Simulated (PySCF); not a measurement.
# [BH2F2]− (SMILES F[BH2-]F): levels of theory compared

Aim: a comparison of 6 runs (B3LYP/STO-3G, PBE0/STO-3G, UPBE0/STO-3G, r2SCAN/STO-3G, UCCSD(T)/STO-3G, FCI/STO-3G) of [BH2F2]−. 

Program for the calculation: PySCF 2.14.0.

7 further runs of the same task are left out: 7 set aside as unsound or not needed.

### Step 1. The molecule

[BH2F2]− has 5 atoms, charge -1, and is taken as a singlet. SMILES: `F[BH2-]F`. The B2–H4 distance was set to 2.206 Å, away from the relaxed value. At this shape a bond of the SMILES string is far longer than usual.

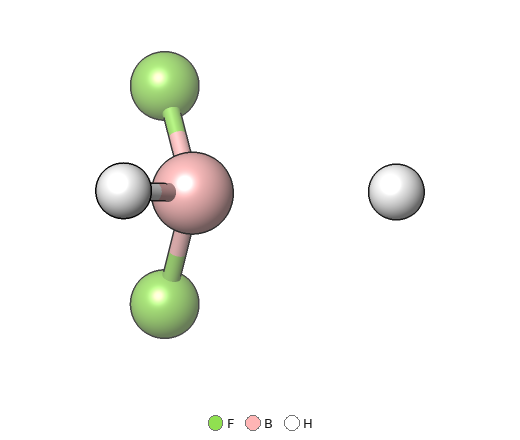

Viewed from a chosen angle; fluorine green, boron pink, hydrogen white.

### Step 2. The energy at B3LYP/STO-3G (run 1)

Contents of job.py:

```python
from pyscf import gto, dft

system = gto.Mole()
system.atom = [
    ('F', (-1.012578, 1.084011, 1.233511)),
    ('B', (0.197922, 0.473781, 0.794241)),
    ('F', (0.571972, -0.487819, 1.777001)),
    ('H', (-0.171950, -0.560090, -1.118950)),
    ('H', (1.072202, 1.328161, 0.715521)),
]
system.verbose = 3
system.basis = 'sto-3g'
system.charge = -1
system.max_memory = 1860
system.build()

mf = dft.RKS(system)
mf.xc = 'b3lyp'
mf.grids.level = 5
mf.conv_tol = 1e-10
mf.kernel()
if not mf.converged:
    mf = mf.newton().run(mf.mo_coeff, mf.mo_occ)

etot = mf.e_tot
print('Final energy', etot)
```

Launch:

```sh
$ OMP_NUM_THREADS=1 python job.py
```

Output:

```text
converged SCF energy = -222.362057294087
Final energy -222.3620572940866
```

Wall time 3.6 s (1 thread of Intel Xeon Platinum 8259CL at 2.50GHz (Skylake/Cascade Lake), shared host); peak memory 0.19 GiB.

### Step 3. The energy at PBE0/STO-3G (run 2)

Contents of input.py:

```python
from pyscf import gto, dft

mol = gto.M(
    atom='''
F     -1.913495     2.048484     2.330998
B      0.374018     0.895316     1.500898
F      1.080870    -0.921844     3.358045
H     -0.324938    -1.058417    -2.114509
H      2.026168     2.509861     1.352139
''',
    charge=-1,
    verbose=3,
    max_memory=1860,
    unit='bohr',
    spin=0,
    basis='sto-3g',
)

mf = dft.RKS(mol)
mf.xc = 'pbe0'
mf.grids.level = 5
mf.conv_tol = 1e-10
mf.kernel()
if not mf.converged:
    mf = mf.newton().run(mf.mo_coeff, mf.mo_occ)

e_tot = mf.e_tot
print(f'total energy: {e_tot:.8f} hartree')
```

Launch:

```sh
$ OMP_NUM_THREADS=1 python input.py
```

Output:

```text
converged SCF energy = -222.165517277694
total energy: -222.16551728 hartree
```

It took 3.3 s on 1 thread of Intel Xeon Platinum 8259CL at 2.50GHz (Skylake/Cascade Lake), shared host; peak memory 0.19 GiB.

Runs 3 to 5 aren't shown in full; the table further down has their settings and results.

### Step 4. The energy at FCI/STO-3G (run 6)

Contents of job.py:

```python
from pyscf import gto, scf, mcscf
from pyscf import fci

mol = gto.M(
    atom='''
F     -1.913495     2.048484     2.330998
B      0.374018     0.895316     1.500898
F      1.080870    -0.921844     3.358045
H     -0.324938    -1.058417    -2.114509
H      2.026168     2.509861     1.352139
''',
    charge=-1,
    verbose=3,
    basis='sto-3g',
    max_memory=1860,
    unit='bohr',
)

mf = scf.RHF(mol)
mf.conv_tol = 1e-10
mf.kernel()
if not mf.converged:
    mf = mf.newton().run(mf.mo_coeff, mf.mo_occ)

cas = mcscf.CASCI(mf, mf.mo_coeff.shape[-1] - 3, (mol.nelec[0] - 3, mol.nelec[1] - 3))  # full CI above the frozen core
cas.fcisolver = fci.direct_spin0.FCI(mol)  # even spin states alone
cas.kernel()
print('<S^2> = %.4f' % cas.fcisolver.spin_square(cas.ci, cas.ncas, cas.nelecas)[0])
etot = cas.e_tot
print('Final energy', etot)
```

Launch:

```sh
$ OMP_NUM_THREADS=1 python job.py
```

Output:

```text
converged SCF energy = -221.389561300898
CASCI E = -221.514030018923  E(CI) = -85.4734963519563  S^2 = 0.0000000
<S^2> = 0.0000
Final energy -221.51403001892334
```

Run time: 12 s. Hardware: 1 thread of Intel Xeon Platinum 8259CL at 2.50GHz (Skylake/Cascade Lake), shared host; peak memory 0.34 GiB.

### Step 5. The series

```tsv
run	level	follow instability	integration grid	energy (Eh)	HOMO energy (eV)	LUMO energy (eV)	HOMO–LUMO gap (eV)	wall time
1	B3LYP/STO-3G	–	5	-222.362057	5.26	11.53	6.26	3.6 s
2	PBE0/STO-3G	–	5	-222.165517	5.09	11.81	6.72	3.3 s
3	UPBE0/STO-3G	yes	5	-222.165517	5.09	11.81	6.72	13 s
4	r2SCAN/STO-3G	–	5	-222.304595	6.05	11.02	4.97	5.1 s
5	UCCSD(T)/STO-3G	yes	–	-221.513176	2.83	15.62	12.80	1.2 s
6	FCI/STO-3G	–	–	-221.514030	1.94	15.34	13.40	12 s
```

### Step 6. Results

| quantity | value |
| --- | --- |
| run 6: total energy | -221.51403 Eh |
| run 6: HOMO energy (Hartree–Fock orbitals) | 1.94 eV |
| run 6: LUMO energy (Hartree–Fock orbitals) | 15.34 eV |
| run 6: HOMO–LUMO gap (to an unbound level, set by the basis) | 13.40 eV |
| run 6: correlation energy (3 core orbitals frozen) | -124.5 mEh |

What this shows: Against full CI in this basis: UCCSD(T) +0.9 mEh. Over runs 1, 2, 3, 4 the HOMO–LUMO gap runs from 4.97 eV (r2SCAN/STO-3G) to 6.72 eV (PBE0/STO-3G). The empty levels of an anion lie above zero and hang on the basis. Totals of different functionals can't be ranked against each other. In runs 1, 2, 3, 4, 5, 6 the HOMO lies above zero, so the outermost electron may be held by the basis alone. In runs 1, 2, 3, 4, 5, 6 the basis is minimal, so the values are rough. Spin contamination of the reference: run 5 ⟨S²⟩ = 0.46. All runs together took 38 s, the longest 13 s.
